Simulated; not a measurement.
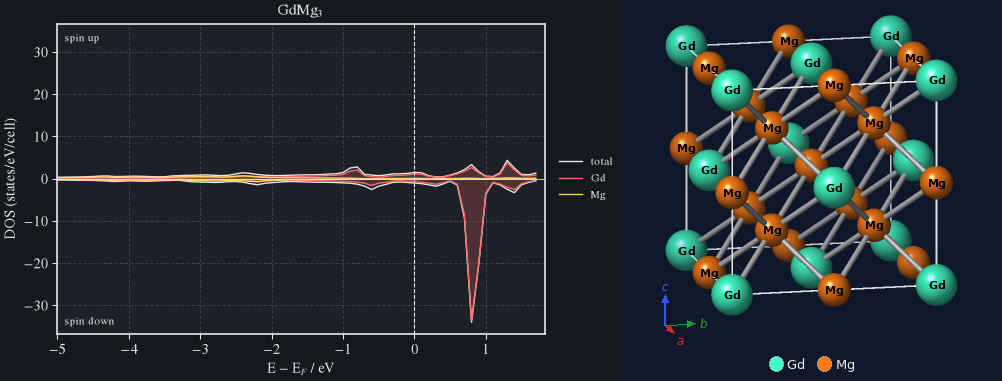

Density of states, beside the structure. Energies are counted from the Fermi level. The partial curves are projected on Löwdin-orthogonalised atomic shells. Spin-down states are drawn negative.

Input of the run:

```
crystal:
  lattice:
    - [0.0, 3.6549990924, 3.6549990924]
    - [3.6549990924, 0.0, 3.6549990924]
    - [3.6549990924, 3.6549990924, 0.0]
  atoms:
    - { symbol: Gd, position: [0.0, 0.0, 0.0], spin: 7.0 }
    - { symbol: Mg, position: [0.5, 0.5, 0.5] }
    - { symbol: Mg, position: [0.25, 0.25, 0.25] }
    - { symbol: Mg, position: [0.75, 0.75, 0.75] }
basis:
  ecutwfc: 420
  ecutrho_ratio: 4
kpoints:
  mp_grid: { grid: [6, 6, 6] }
hamiltonian:
  xc: pbesol
  hubbard:
    sites: [{ species: Gd, l: f, u_eff: linear-response, starting_u: 6.0 }]
    lr: { qmesh: [2, 2, 2] }
scf:
  occupations: { method: gaussian, width: 0.05 }
output:
  forces: true
  stress: true
  eigenvalues: true
  populations: true
  hubbard: { sites: [{ species: Gd, l: f }] }
  dos: { projected: true, de: 0.02 }
  write_density: true
  write_potential: true
  elf: true
  volumetric_format: npy
magnetization:
  spin_polarized: true
checkpoint:
  read: start.run
  write: ck
  compress: false
  write_wavefunctions: false
  write_every: 100000
```

Launched with:
```bash
dft run input.yaml --threads 4 --pin off --max-ram 6144MiB --backend cpu --events-out ev --progress --plain --runs-dir out
```

**What is the density of states at the Fermi level?**

It is a metal. The density of states at the Fermi level is about 2.3 per eV and cell (mean within 0.25 eV), or 0.56 per atom.

**How spin-polarised are the states at the Fermi level?**

At the Fermi level spin up gives about 1.2 and spin down about 1.1 states per eV, a polarisation (up − down)/(up + down) of about 0.1.

Spin-orbit coupling is left out, which matters for Gd.

Timing: the calculation behind this (4 atoms in its input) took 31 s of wall time on 4 threads of Arm Neoverse V1, with a peak memory of 0.8 GiB. The host was shared, and the program was a development build.
